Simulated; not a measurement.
Run report: Ti3SnO8, band-structure calculation (part 1 of 2)

System: Ti3SnO8 (Pmm2, 12 atoms in the cell).
Method: DFT, PBE with spin-orbit coupling, plane waves, PAW.

The structure was built on a prototype by a generator; it need not be a known phase. The geometry comes from this level: r2SCAN. Figures and captions count atoms from 1; the log counts them from 0 in places.

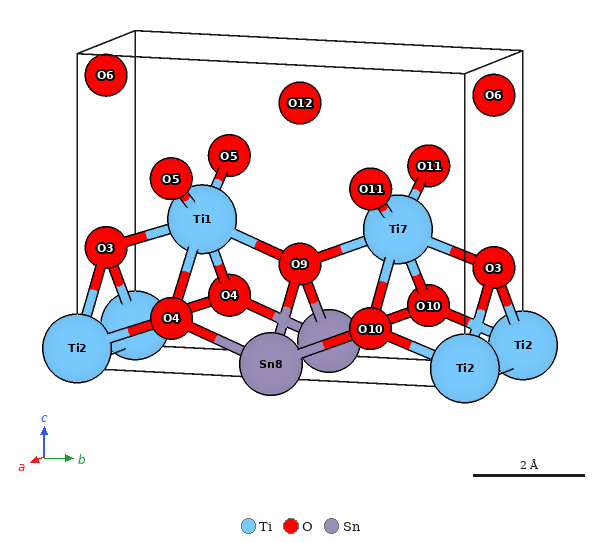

*The input geometry (ball-and-stick view of the cell of the calculation, seen slightly off an axis; atoms are numbered from 1 in the order of the input). An atom can appear more than once, as a periodic image.*

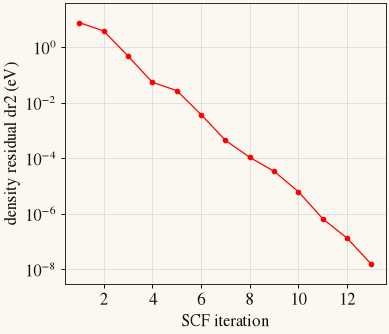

*Convergence of the self-consistent field: density residual dr2 against the SCF iteration.*

The residual falls at every step.

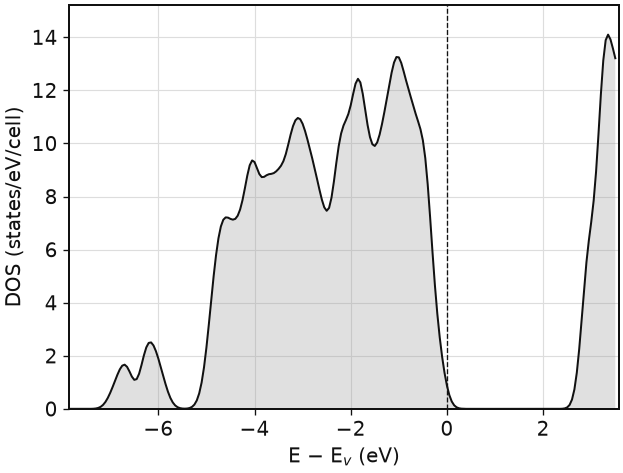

*Density of states (the curve is built from the levels of the k mesh with Gaussians 0.3 eV wide, which also blur the band edges), with energies from the valence-band top.*

There is a gap of 2.77 eV on the k-point mesh. Small ripples come from the finite k-point mesh.

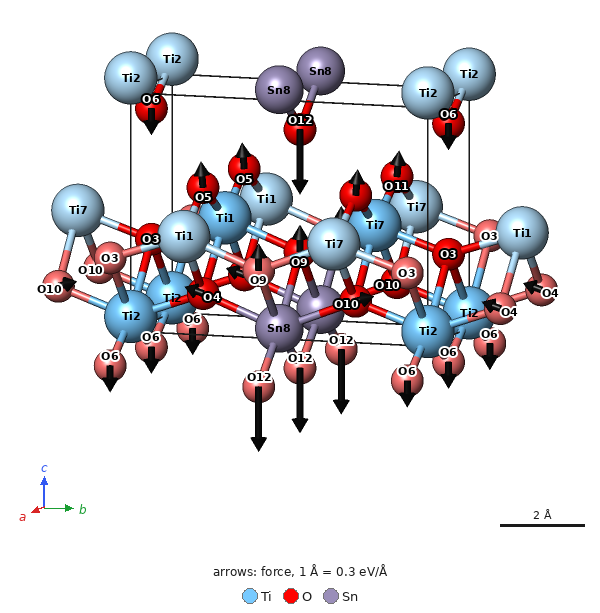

*Forces on the atoms as black arrows (ball-and-stick view of the cell of the calculation, seen slightly off an axis; neighbours outside the cell are drawn fainter; atoms are numbered from 1 in the order of the input); the smallest are left out.*

The largest act on O12 (0.47 eV/Å); O9 (0.20 eV/Å); O5, O6, O11 (0.19 eV/Å); O4, O10 (0.15 eV/Å). The geometry is not a stationary point of this energy.

The input and output of the run follow.

## Input file
```yaml
crystal:
  lattice:
    - [3.1070765492, 0.0, 0.0]
    - [0.0, 7.4781442934, 0.0]
    - [0.0, 0.0, 5.7611203837]
  atoms:
    - { symbol: Ti, position: [0.5, 0.2475814978, 0.4522906412] }
    - { symbol: Ti, position: [0.0, 0.0, 0.0623698102] }
    - { symbol: O, position: [0.5, 0.0, 0.3466218919] }
    - { symbol: O, position: [0.0, 0.2436194822, 0.1735507675] }
    - { symbol: O, position: [0.0, 0.2428795639, 0.6179104813] }
    - { symbol: O, position: [0.5, 0.0, 0.8949335366] }
    - { symbol: Ti, position: [0.5, 0.7524185022, 0.4522906412] }
    - { symbol: Sn, position: [0.0, 0.5, 0.0445217182] }
    - { symbol: O, position: [0.5, 0.5, 0.3257441537] }
    - { symbol: O, position: [0.0, 0.7563805178, 0.1735507675] }
    - { symbol: O, position: [0.0, 0.7571204361, 0.6179104813] }
    - { symbol: O, position: [0.5, 0.5, 0.8383051091] }
kpoints:
  mp_grid: { grid: [8, 4, 4] }
  band_path:
    path:
      - [0.0, 0.0, 0.0]
      - [0.5, 0.0, 0.0]
      - [0.5, 0.5, 0.0]
      - [0.0, 0.5, 0.0]
      - [0.0, 0.0, 0.5]
      - [0.5, 0.0, 0.5]
      - [0.5, 0.5, 0.5]
      - [0.0, 0.5, 0.5]
      - [0.364583, 0.0, 0.0]
      - [0.0, 0.15, 0.5]
    npoints: 1
hamiltonian:
  xc: pbe
scf:
  occupations: { method: fixed }
  n_extra_bands: 14
magnetization:
  noncollinear: true
  spin_orbit: true
output:
  forces: true
  stress: true
  eigenvalues: true
```

## What the program printed
```
scf.n_extra_bands = 14 over 98 filled bands (N_el = 98.0): the run solves 112 bands
Engine: dft, x86_64-unknown-linux-gnu
Pseudopotentials: kind: paw_fr
Pseudopotential: Ti, paw_fr, valence charge 12, recommended cutoff 420 eV (normal), Ti.paw#standard-fr
Pseudopotential: O, paw_fr, valence charge 6, recommended cutoff 420 eV (normal), O.paw#standard-fr
Pseudopotential: Sn, paw_fr, valence charge 14, recommended cutoff 420 eV (normal), Sn.paw#standard-fr
Functional definition: PBE
  parameter kappa = 0.804
  parameter beta = 0.06672455060314922
  exchange = pbe_x(kappa = kappa, mu = beta*pi^2/3)
  correlation = pbe_c(beta = beta)
non-collinear run that drives no moment, with spin-orbit: no starting moment large enough to seed its density (crystal.atoms[].spin), no starting occupations that ask for one, no magnetisation constraint and no magnetic field, so the semilocal B_xc is pinned to zero
Crystal: 12 atoms, lattice volume = 133.861 Å³
Basis set: ecut = 420 eV, 2613 PW (Γ), exchange–correlation on 48×100×80 points (8 copies of the dense FFT grid, shifted against one another)
Bands: 112, of which v1, the nominal top of the filled ones, is band 98 counted from 1 (97 counted from 0)
Symmetry: 4 space group operations + 4 with time reversal
Magnetic group: BNS 25.58 (UNI 156), of the structure as read, at distance tolerance 5.1e-5 Å
k-points: 45 of 128 (time reversal used)
Projection manifold: j_resolved (fully-relativistic pseudo-atomic orbitals)
Non-local potential: Ti, projectors of the file, l = 0: 3, l = 1: 4, l = 2: 6, l = 3: 2
Non-local potential: O, projectors of the file, l = 0: 2, l = 1: 4, l = 2: 2
Non-local potential: Sn, projectors of the file, l = 0: 2, l = 1: 4, l = 2: 4, l = 3: 4
PAW form: soft (Blöchl's): semilocal exchange-correlation on the pseudo side does not see the compensation charge
PAW one-centre angular grid: Ti, 590 points (default); XC on 96 Gauss nodes
PAW one-centre angular grid: O, 110 points (default); XC on 64 Gauss nodes
PAW one-centre angular grid: Sn, 590 points (default); XC on 64 Gauss nodes
Initial density: superposition of atomic densities (chi_scale 0.1, normalization cell, long waves kept (reshape's long-wave potential 0.11 eV rms))
Initial wavefunctions: pseudopotential atomic-orbital guess
Functional: x = pbe(κ = 0.804, μ = 0.2195149727645171), c = pbe(β = 0.06672455060314922)
```

The run behind this (12 atoms in its input) needed 19 s (wall time) on one NVIDIA H100 GPU, with 2 threads of AMD EPYC 7R13 (Zen 3). The host was shared with other jobs. The program was a development build.
